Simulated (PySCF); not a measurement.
**NMR shielding calculation of C$_{4}$H$_{8}$Si**

C$_{4}$H$_{8}$Si, SMILES CC#CC[SiH3], computed with GIAO PBE0/pcSseg-1 NMR shielding, non-relativistic, gas phase (PySCF 2.14.0).

The geometry comes from this level: GFN2-xTB. Figures and captions count atoms from 1; the log counts them from 0 in places.

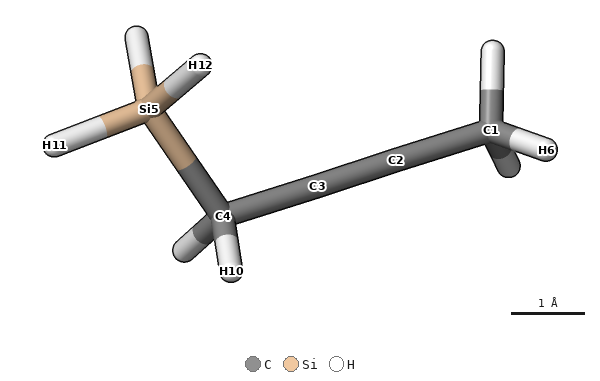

**Figure 1.** The input geometry (stick view, seen at a tilt; atoms are numbered from 1 in the order of the input). Bond lengths as drawn: C–C 1.20 to 1.45 Å, C–H 1.09 Å, C–Si 1.91 Å and H–Si 1.46 to 1.47 Å.

Input file
```
{"job": {"kind": "nmr", "xc": "PBE0", "basis": "pcSseg-1"}, "charge": 0, "multiplicity": 1}
C      2.718932     0.594195    -0.220446
C      1.407487     0.055504     0.077902
C      0.329497    -0.402932     0.333048
C     -0.977420    -0.942380     0.630190
Si    -2.369927     0.169305    -0.059578
H      3.139518     1.066840     0.667340
H      2.649049     1.336692    -1.015812
H      3.387346    -0.204690    -0.542283
H     -1.051219    -1.945488     0.201515
H     -1.080773    -1.044043     1.713907
H     -3.655657    -0.445706     0.283030
H     -2.269947     1.496495     0.547481
H     -2.231274     0.266696    -1.512615
```

The first line tells a small driver script what to run in PySCF; the rest is the geometry in Å.

Command:
```bash
OMP_NUM_THREADS=1 python <driver script> task.json out
```

What the program printed
```
coarse grid: 10928 points
cycle   1  E = -446.2475000982  dE =  3.784e-01  |g| = 3.643e-01  |ddm| = 3.653e+00
cycle   2  E = -446.2533216959  dE = -5.822e-03  |g| = 3.298e-01  |ddm| = 9.960e-01
cycle   3  E = -446.2839766196  dE = -3.065e-02  |g| = 2.949e-02  |ddm| = 4.753e-01
cycle   4  E = -446.2841881711  dE = -2.116e-04  |g| = 1.076e-02  |ddm| = 4.166e-02
cycle   5  E = -446.2841973266  dE = -9.155e-06  |g| = 9.123e-03  |ddm| = 1.449e-02
cycle   6  E = -446.2842174890  dE = -2.016e-05  |g| = 1.600e-03  |ddm| = 7.247e-03
cycle   7  E = -446.2842180618  dE = -5.728e-07  |g| = 1.893e-04  |ddm| = 1.173e-03
final grid: 99736 points
cycle   8  E = -446.3145588637  dE = -1.884e-05  |g| = 5.725e-03  |ddm| = 3.695e-02
cycle   9  E = -446.3145581235  dE =  7.402e-07  |g| = 6.011e-03  |ddm| = 1.207e-02
cycle  10  E = -446.3145674641  dE = -9.341e-06  |g| = 4.548e-04  |ddm| = 5.548e-03
cycle  11  E = -446.3145674967  dE = -3.252e-08  |g| = 2.725e-04  |ddm| = 5.732e-04
cycle  12  E = -446.3145675138  dE = -1.710e-08  |g| = 7.886e-05  |ddm| = 2.331e-04
cycle  13  E = -446.3145675152  dE = -1.441e-09  |g| = 1.176e-05  |ddm| = 7.064e-05
cycle  14  E = -446.3145675152  dE = -3.195e-11  |g| = 1.480e-06  |ddm| = 1.548e-05
```

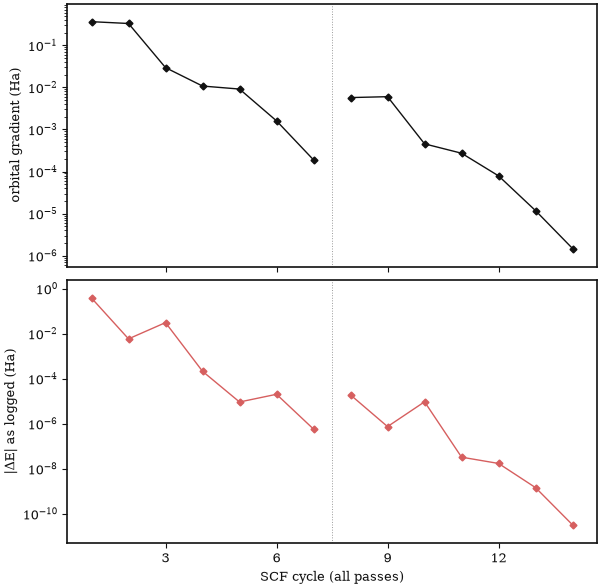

**Figure 2.** Convergence of the self-consistent field: orbital gradient and size of the energy change against the SCF cycle. The dotted line marks the change from a coarse to the final integration grid. The first 7 cycles use a coarse grid, the final grid takes over at cycle 8, and the field converges after 14 cycles in all.

```
converged SCF energy = -446.3145675152

GIAO shielding tensors (ppm)
atom      isotropic    diamagn.    paramagn.     s11        s22        s33       span
  0 C      181.962     253.521     -71.558    174.573    174.796    196.518     21.944
  1 C      106.069     267.591    -161.522     20.266     26.628    271.313    251.047
  2 C      104.826     263.722    -158.896     15.478     22.355    276.645    261.167
  3 C      186.934     255.120     -68.186    176.834    180.927    203.041     26.207
  4 Si     418.748     879.375    -460.627    388.534    406.062    461.647     73.113
  5 H       29.766      28.791       0.975     24.624     28.027     36.647     12.023
  6 H       29.761      30.501      -0.740     24.464     28.302     36.519     12.055
  7 H       29.759      28.394       1.365     24.550     27.981     36.747     12.197
  8 H       29.919      30.142      -0.224     24.375     28.590     36.791     12.416
  9 H       29.926      29.891       0.035     24.387     28.586     36.805     12.418
 10 H       27.781      28.312      -0.531     24.511     25.363     33.469      8.958
 11 H       27.802      29.201      -1.399     24.693     26.287     32.425      7.732
 12 H       27.802      29.252      -1.450     24.690     26.294     32.423      7.732
```

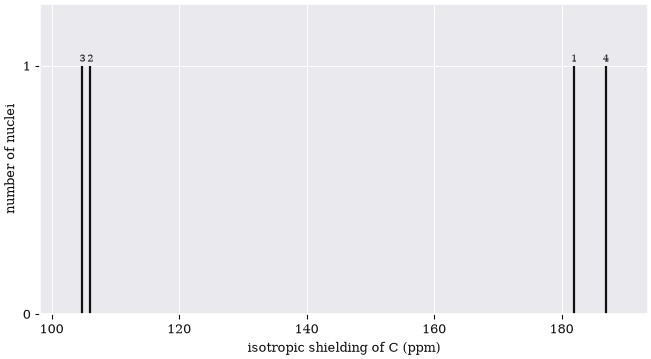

**Figure 3.** Isotropic shieldings of the carbon nuclei in this fixed geometry, labelled by atom number; shielding grows to the right, so chemical shift grows to the left. The least shielded is C3 (104.8 ppm), the most shielded C4 (186.9 ppm).

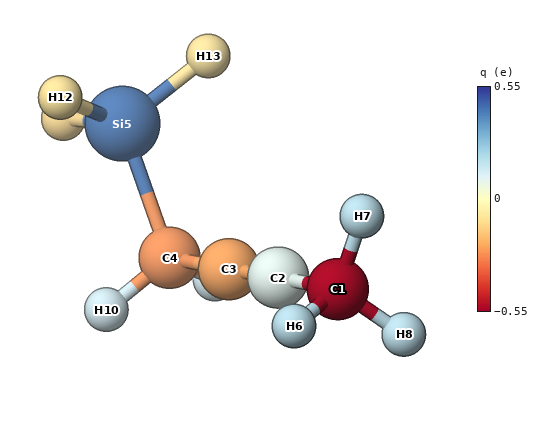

**Figure 4.** ESP-fitted charges, as the colour of each atom (ball-and-stick view, seen at a tilt; atoms are numbered from 1 in the order of the input). By element: C −0.53 to +0.09, Si +0.44 and H −0.13 to +0.18 e.

Summary

| quantity | value |
| --- | --- |
| outcome | converged |
| total energy | −446.314568 hartree |
| HOMO | −6.95 eV |
| LUMO | 0.78 eV |
| dipole moment | 0.34 D |
| isotropic shielding, C | 104.8 to 186.9 ppm |
| isotropic shielding, Si | 418.7 ppm |
| isotropic shielding, H | 27.8 to 29.9 ppm |
| hardware | 1 CPU thread, shared host |
| wall time | 11 s |
| peak memory | 0.67 GiB |

Hardware used: one thread of Arm Neoverse V1. The machine was shared with other jobs.
